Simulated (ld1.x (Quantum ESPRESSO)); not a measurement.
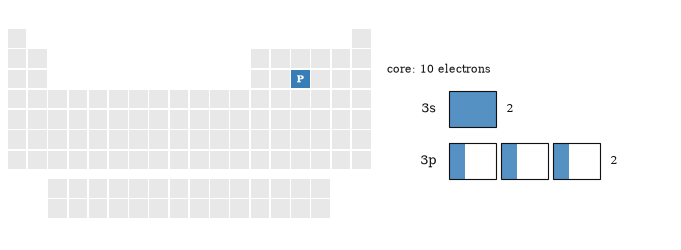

**Figure 1.** Left, the place of phosphorus in the periodic table; right, the valence shells of the reference configuration: a box for each of the 2l + 1 orbitals, shaded by the share of the shell that is filled, with the electron count at the right.

**P: pseudopotential generation (part 1 of 2)**

- system: phosphorus (P, Z = 15), core [Ne], reference valence 3s2 3p2 (an ion of charge +1), valence charge 5.
- method: ultrasoft potential, PBE, non-relativistic, made with ld1.x (Quantum ESPRESSO) 7.5

Results in brief:

- outcome: generated
- cutoffs needed: 18 Ry and 30 Ry (the cutoffs, on a coarse ladder, from which the occupation-weighted sum of valence levels, in a spherical-Bessel basis at the reference potential, stays within 10 and 1 mRy of its value at 400 Ry); ghost states and empty shells don't enter this sum
- ghost test: no ghost state below the valence levels in the s, p, d, f channels (spherical-Bessel basis up to 400 Ry, 20 bohr box)
- largest excitation error: +4.8 meV (all-electron minus pseudo) for 3s0 3p5, out of 7 test configurations
- lowest eigenvalue of the overlap operator S in a Bessel basis (separate test): 0.49 (s channel)
- density cutoff estimated by the generator: 243 Ry
- range over which the phases arctan(r u′/u) at the test radius agree within 0.05 rad (a looser test near the poles than one of phase shifts): s: up to about 4.7 Ry; p: over the whole range computed; d: over the whole range computed
- hardware: 1 CPU thread, shared host
- wall time: 0.84 s

Input:
```
 &input
   title='P', zed=15., rel=0, dft='PBE', iswitch=3,
   config='[Ne] 3s2 3p2 3d-2',
   nld=3, rlderiv=1.65, eminld=-4.0, emaxld=5.0, deld=0.02
 /
 &inputp
   pseudotype=3, tm=.true., lloc=-1, rcloc=1.40,
   nlcc=.true., rcore=1.20,
   which_augfun='PSQ', rmatch_augfun_nc=.true.,
   file_pseudopw='P.UPF', file_wfcaegen='ae.wfc', file_wfcncgen='nc.wfc', file_beta='beta', file_chi='chi', file_wfcusgen='us.wfc'
 /
6
3S  1  0   2.00   0.00  1.15  1.45  0.0
3S  1  0   0.00  -0.85  1.15  1.45  0.0
3P  2  1   2.00   0.00  1.20  1.45  0.0
3P  2  1   0.00   2.52  1.20  1.45  0.0
3D  3  2  -2.00   0.45  1.25  1.50  0.0
3D  3  2  -2.00   0.90  1.25  1.50  0.0
 &test
   configts(1)='3s2 3p2'
 /
```

Input of the test run:
```
 &input
   title='P', zed=15., rel=0, dft='PBE', iswitch=2,
   config='[Ne] 3s2 3p2 3d-2'
 /
 &test
   file_pseudo='P.UPF', nconf=8,
   configts(1)='3s2 3p2',
   configts(2)='3s2 3p3',
   configts(3)='3s2 3p1',
   configts(4)='3s2 3p0',
   configts(5)='3s1 3p3',
   configts(6)='3s0 3p5',
   configts(7)='3s2 3p2.5',
   configts(8)='3s1 3p4'
 /
```

Command:
```bash
ld1.x < P.in > P.out
```

The program's output:
```
     Program LD1 v.7.5
     --------------------------- All-electron run ----------------------------

     P

     atomic number is 15.00
     dft =PBE   lsd =0 sic =0 latt =0  beta=0.20 tr2=1.0E-14
     Exchange-correlation= PBE
                           (   1   4   3   4   0   0   0)
     mesh =1147 r(mesh) = 101.18493 a.u. xmin = -7.00 dx = 0.01250
     1 Ry =  13.60569312 eV

     n l     nl                  e(Ry)          e(Ha)          e(eV)
     1 0     1S 1( 2.00)      -153.5134       -76.7567     -2088.6556
     2 0     2S 1( 2.00)       -13.5013        -6.7507      -183.6950
     2 1     2P 1( 6.00)        -9.9343        -4.9671      -135.1627
     3 0     3S 1( 2.00)        -1.7056        -0.8528       -23.2057
     3 1     3P 1( 2.00)        -1.0457        -0.5228       -14.2270

     final scf error:  7.1E-15 reached in  23 iterations

     Etot =    -681.379515 Ry,    -340.689758 Ha,   -9270.640584 eV

     Ekin =     680.474704 Ry,     340.237352 Ha,    9258.330000 eV
     Encl =   -1611.993783 Ry,    -805.996892 Ha,  -21932.292734 eV
     Eh   =     295.435673 Ry,     147.717837 Ha,    4019.607109 eV
     Exc  =     -45.296109 Ry,     -22.648055 Ha,    -616.284959 eV

     normalization and overlap integrals

     s(1S/1S) =  1.000000  <r> =   0.1040  <r2> =    0.0145  r(max) =   0.0684
     s(2S/2S) =  1.000000  <r> =   0.5215  <r2> =    0.3242  r(max) =   0.4187
     s(2P/2P) =  1.000000  <r> =   0.4855  <r2> =    0.2958  r(max) =   0.3559
     s(3S/3S) =  1.000000  <r> =   1.8252  <r2> =    3.8435  r(max) =   1.5557
     s(3P/3P) =  1.000000  <r> =   2.1372  <r2> =    5.3681  r(max) =   1.7629

     ------------------------ End of All-electron run ------------------------

     --------------------- Generating US pseudopotential ---------------------

      Generating local potential from pseudized AE potential:
      Matching radius rcloc =   1.4000

      Local pseudo, rcloc= 1.408 Estimated cut-off energy=    11.75 Ry

      Computing core charge for nlcc:

       r > 1.21 : true rho core
       r < 1.21 : rho core = a sin(br)/r    a=   1.21  b=   2.29

      Integrated core pseudo-charge :   0.77
      Wfc-us  3S rcutus= 1.443  Estimated cut-off energy=    20.76 Ry
      Wfc-us  3S rcutus= 1.443  Estimated cut-off energy=    21.96 Ry
      Wfc-us  3P rcutus= 1.443  Estimated cut-off energy=    34.62 Ry
      Wfc-us  3P rcutus= 1.443  Estimated cut-off energy=    41.15 Ry
      Wfc-us  3D rcutus= 1.517  Estimated cut-off energy=    47.55 Ry
      Wfc-us  3D rcutus= 1.517  Estimated cut-off energy=    48.36 Ry

     Q pseudized with Bessel functions
     Expected ecutrho=     243.2002 due to l1=  2   l2=  2

     ------------------- End of pseudopotential generation -------------------

     --------------------------- All-electron run ----------------------------

     P

     atomic number is 15.00
     dft =PBE   lsd =0 sic =0 latt =0  beta=0.20 tr2=1.0E-14
     Exchange-correlation= PBE
                           (   1   4   3   4   0   0   0)
     mesh =1147 r(mesh) = 101.18493 a.u. xmin = -7.00 dx = 0.01250
     1 Ry =  13.60569312 eV

     n l     nl                  e(Ry)          e(Ha)          e(eV)
     1 0     1S 1( 2.00)      -153.5134       -76.7567     -2088.6556
     2 0     2S 1( 2.00)       -13.5013        -6.7507      -183.6950
     2 1     2P 1( 6.00)        -9.9343        -4.9671      -135.1627
     3 0     3S 1( 2.00)        -1.7056        -0.8528       -23.2057
     3 1     3P 1( 2.00)        -1.0457        -0.5228       -14.2270

     final scf error:  7.1E-15 reached in  23 iterations

     Etot =    -681.379515 Ry,    -340.689758 Ha,   -9270.640584 eV

     Ekin =     680.474704 Ry,     340.237352 Ha,    9258.330000 eV
     Encl =   -1611.993783 Ry,    -805.996892 Ha,  -21932.292734 eV
     Eh   =     295.435673 Ry,     147.717837 Ha,    4019.607109 eV
     Exc  =     -45.296109 Ry,     -22.648055 Ha,    -616.284959 eV

     normalization and overlap integrals

     s(1S/1S) =  1.000000  <r> =   0.1040  <r2> =    0.0145  r(max) =   0.0684
     s(2S/2S) =  1.000000  <r> =   0.5215  <r2> =    0.3242  r(max) =   0.4187
     s(2P/2P) =  1.000000  <r> =   0.4855  <r2> =    0.2958  r(max) =   0.3559
     s(3S/3S) =  1.000000  <r> =   1.8252  <r2> =    3.8435  r(max) =   1.5557
     s(3P/3P) =  1.000000  <r> =   2.1372  <r2> =    5.3681  r(max) =   1.7629

     ------------------------ End of All-electron run ------------------------

     Computing logarithmic derivative in   1.64579
     Computing logarithmic derivative in   1.64579
     Computing the partial wave expansion
     R is outside the sphere for l=    0 j= 0.00
     R is outside the sphere for l=    0 j= 0.00
     R is outside the sphere for l=    1 j= 0.00
     R is outside the sphere for l=    1 j= 0.00
     R is outside the sphere for l=    2 j= 0.00
     R is outside the sphere for l=    2 j= 0.00

     ---------------------- Testing the pseudopotential ----------------------

     P

     atomic number is 15.00   valence charge is  5.00
     dft =PBE   lsd =0 sic =0 latt =0  beta=0.20 tr2=1.0E-14
     mesh =1147 r(mesh) = 101.18493 xmin = -7.00 dx = 0.01250

     n l     nl             e AE (Ry)        e PS (Ry)    De AE-PS (Ry)
     1 0     3S   1( 2.00)       -1.70559       -1.70559        0.00000
     2 1     3P   1( 2.00)       -1.04566       -1.04566        0.00000

     eps = 5.0E-25  iter =  1

     Etot =    -681.379515 Ry,    -340.689758 Ha,   -9270.640584 eV
     Etotps =   -12.773846 Ry,      -6.386923 Ha,    -173.797027 eV

     Ekin =       3.927036 Ry,       1.963518 Ha,      53.430043 eV
     Encl =     -23.428681 Ry,     -11.714341 Ha,    -318.763450 eV
     Ehrt =       7.295577 Ry,       3.647788 Ha,      99.261377 eV
     Ecxc =      -3.293413 Ry,      -1.646707 Ha,     -44.809170 eV
     (Ecc =      -0.625686 Ry,      -0.312843 Ha,      -8.512894 eV)
     Epseu=       2.725636 Ry,       1.362818 Ha,      37.084172 eV

     ---------------------- End of pseudopotential test ----------------------
```

Output of the test run (extracts):
```
     ---------------------- Testing the pseudopotential ----------------------

     P

     atomic number is 15.00   valence charge is  5.00
     dft =PBE   lsd =0 sic =0 latt =0  beta=0.20 tr2=1.0E-14
     mesh =1147 r(mesh) = 101.18493 xmin = -7.00 dx = 0.01250

     n l     nl             e AE (Ry)        e PS (Ry)    De AE-PS (Ry)
     1 0     3S   1( 2.00)       -1.70559       -1.70559       -0.00000
     2 1     3P   1( 2.00)       -1.04566       -1.04566       -0.00000

     eps = 2.5E-19  iter =  1

     Etot =    -681.379515 Ry,    -340.689758 Ha,   -9270.640584 eV
     Etotps =   -12.773846 Ry,      -6.386923 Ha,    -173.797027 eV

     Ekin =       3.927036 Ry,       1.963518 Ha,      53.430043 eV
     Encl =     -23.428681 Ry,     -11.714341 Ha,    -318.763450 eV
     Ehrt =       7.295577 Ry,       3.647788 Ha,      99.261377 eV
     Ecxc =      -3.293413 Ry,      -1.646707 Ha,     -44.809170 eV
     (Ecc =      -0.625686 Ry,      -0.312843 Ha,      -8.512894 eV)
     Epseu=       2.725636 Ry,       1.362818 Ha,      37.084172 eV

     ---------------------- End of pseudopotential test ----------------------

     ---------------------- Testing the pseudopotential ----------------------

     P

     atomic number is 15.00   valence charge is  5.00
     dft =PBE   lsd =0 sic =0 latt =0  beta=0.20 tr2=1.0E-14
     mesh =1147 r(mesh) = 101.18493 xmin = -7.00 dx = 0.01250

     n l     nl             e AE (Ry)        e PS (Ry)    De AE-PS (Ry)
     1 0     3S   1( 2.00)       -1.02128       -1.02116       -0.00012
     2 1     3P   1( 3.00)       -0.40553       -0.40558        0.00005

     eps = 1.0E-16  iter =  9

     Etot =    -682.095522 Ry,    -341.047761 Ha,   -9280.382358 eV
     Etotps =   -13.489880 Ry,      -6.744940 Ha,    -183.539165 eV
     dEtot_ae =      -0.716007 Ry
     dEtot_ps =      -0.716034 Ry,   Delta E=       0.000027 Ry

     Ekin =       4.469202 Ry,       2.234601 Ha,      60.806593 eV
     Encl =     -27.309481 Ry,     -13.654740 Ha,    -371.564412 eV
     Ehrt =      10.415135 Ry,       5.207567 Ha,     141.705124 eV
     Ecxc =      -3.834097 Ry,      -1.917048 Ha,     -52.165541 eV
     (Ecc =      -0.625686 Ry,      -0.312843 Ha,      -8.512894 eV)
     Epseu=       2.769361 Ry,       1.384680 Ha,      37.679070 eV

     ---------------------- End of pseudopotential test ----------------------

     ---------------------- Testing the pseudopotential ----------------------

     P

     atomic number is 15.00   valence charge is  5.00
     dft =PBE   lsd =0 sic =0 latt =0  beta=0.20 tr2=1.0E-14
     mesh =1147 r(mesh) = 101.18493 xmin = -7.00 dx = 0.01250

     n l     nl             e AE (Ry)        e PS (Ry)    De AE-PS (Ry)
     1 0     3S   1( 2.00)       -2.48884       -2.48917        0.00033
     2 1     3P   1( 1.00)       -1.78494       -1.78487       -0.00007

     eps = 8.5E-15  iter =  8

     Etot =    -679.971336 Ry,    -339.985668 Ha,   -9251.481330 eV
     Etotps =   -11.365699 Ry,      -5.682849 Ha,    -154.638209 eV
     dEtot_ae =       1.408179 Ry
     dEtot_ps =       1.408147 Ry,   Delta E=       0.000032 Ry

     Ekin =       3.020235 Ry,       1.510118 Ha,      41.092395 eV
     Encl =     -18.740226 Ry,      -9.370113 Ha,    -254.973770 eV
     Ehrt =       4.446064 Ry,       2.223032 Ha,      60.491781 eV
     Ecxc =      -2.664264 Ry,      -1.332132 Ha,     -36.249158 eV
     (Ecc =      -0.625686 Ry,      -0.312843 Ha,      -8.512894 eV)
     Epseu=       2.572493 Ry,       1.286246 Ha,      35.000544 eV

     ---------------------- End of pseudopotential test ----------------------

     ---------------------- Testing the pseudopotential ----------------------

     P

     atomic number is 15.00   valence charge is  5.00
     dft =PBE   lsd =0 sic =0 latt =0  beta=0.20 tr2=1.0E-14
     mesh =1147 r(mesh) = 101.18493 xmin = -7.00 dx = 0.01250

     n l     nl             e AE (Ry)        e PS (Ry)    De AE-PS (Ry)
     1 0     3S   1( 2.00)       -3.34445       -3.34492        0.00048
     2 1     3P   1( 0.00)       -2.59869       -2.59825       -0.00044

     eps = 1.9E-15  iter =  9

     Etot =    -677.784790 Ry,    -338.892395 Ha,   -9221.731854 eV
     Etotps =    -9.179337 Ry,      -4.589669 Ha,    -124.891245 eV
     dEtot_ae =       3.594725 Ry
     dEtot_ps =       3.594509 Ry,   Delta E=       0.000217 Ry

     Ekin =       1.739877 Ry,       0.869939 Ha,      23.672236 eV
     Encl =     -13.353081 Ry,      -6.676541 Ha,    -181.677923 eV
     Ehrt =       2.146364 Ry,       1.073182 Ha,      29.202775 eV
     Ecxc =      -1.991274 Ry,      -0.995637 Ha,     -27.092665 eV
     (Ecc =      -0.625686 Ry,      -0.312843 Ha,      -8.512894 eV)
     Epseu=       2.278776 Ry,       1.139388 Ha,      31.004332 eV

     ---------------------- End of pseudopotential test ----------------------

     ---------------------- Testing the pseudopotential ----------------------

     P

     atomic number is 15.00   valence charge is  5.00
     dft =PBE   lsd =0 sic =0 latt =0  beta=0.20 tr2=1.0E-14
     mesh =1147 r(mesh) = 101.18493 xmin = -7.00 dx = 0.01250

     n l     nl             e AE (Ry)        e PS (Ry)    De AE-PS (Ry)
     1 0     3S   1( 1.00)       -1.75543       -1.75565        0.00022
     2 1     3P   1( 3.00)       -1.08876       -1.08900        0.00024

     eps = 8.6E-17  iter =  7

     Etot =    -680.716156 Ry,    -340.358078 Ha,   -9261.615121 eV
     Etotps =   -12.110485 Ry,      -6.055243 Ha,    -164.771547 eV
     dEtot_ae =       0.663359 Ry
     dEtot_ps =       0.663361 Ry,   Delta E=      -0.000001 Ry

     Ekin =       4.565233 Ry,       2.282617 Ha,      62.113164 eV
     Encl =     -22.883847 Ry,     -11.441923 Ha,    -311.350594 eV
     Ehrt =       7.096420 Ry,       3.548210 Ha,      96.551713 eV
     Ecxc =      -3.212952 Ry,      -1.606476 Ha,     -43.714434 eV
     (Ecc =      -0.625686 Ry,      -0.312843 Ha,      -8.512894 eV)
     Epseu=       2.324660 Ry,       1.162330 Ha,      31.628604 eV

     ---------------------- End of pseudopotential test ----------------------
```

(Continued in part 2.)
